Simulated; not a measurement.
# The crystal structure of ZrTiO₄

ZrTiO₄, tetragonal, space group P4̄2₁m (No. 113), with a = 4.678 Å and c = 6.152 Å. The picture shows the structure after relaxing cell and atoms with LDA.

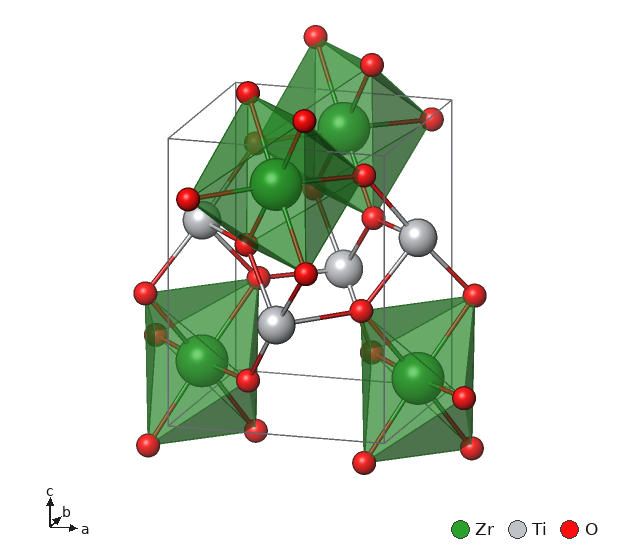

The Zr atoms sit inside the shaded polyhedra. Thin lines mark the conventional cell. Atoms beyond the cell are drawn where they complete the neighbours of those inside.

Around each Zr lie six O, at the corners of a distorted octahedron, 2.05–2.08 Å away. Each Ti has six O neighbours, 1.93–1.99 Å away, at the corners of an octahedron. The ZrO₆ octahedra share corners with one another. The TiO₆ octahedra share corners with one another. The bonds link all atoms into one three-dimensional net.

The conventional cell holds 2 formula units in 134.7 Å³, which makes a density of 5.01 g/cm³. This arrangement was built for the calculation; it isn't taken from a measured crystal.

Cost of the run (cell relaxation, LDA, ZrTiO4, 12 atoms, k-mesh 6×6×4, cutoff 420 eV): 57 s of wall time on 8 threads of Arm Neoverse V1, shared host.
